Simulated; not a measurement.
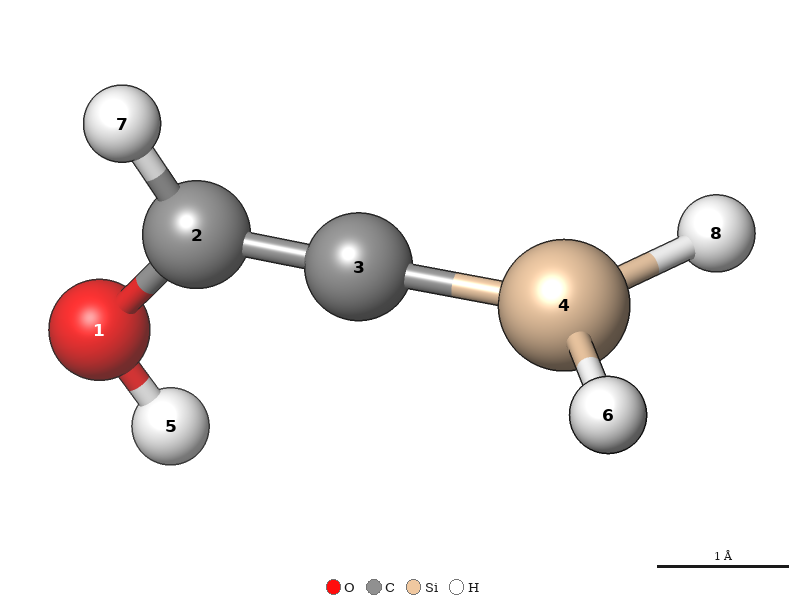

The atoms are numbered. The computed structure is the end point of a PBE0-D4/def2-TZVP optimisation. No frequency run is at hand to confirm it as a minimum.

Give the bond lengths.

| bond | length (Å) |
| --- | --- |
| O1–C2 | 1.350 |
| O1–H5 | 0.966 |
| C2–C3 | 1.314 |
| C2–H7 | 1.088 |
| C3–Si4 | 1.668 |
| Si4–H6 | 1.477 |
| Si4–H8 | 1.477 |

Time and hardware: the PBE0-D4/def2-TZVP run behind this (8 atoms in its input) needed 42 s (wall time) on 2 threads of Arm Neoverse N1. The host was shared with other jobs. The program was a development build.
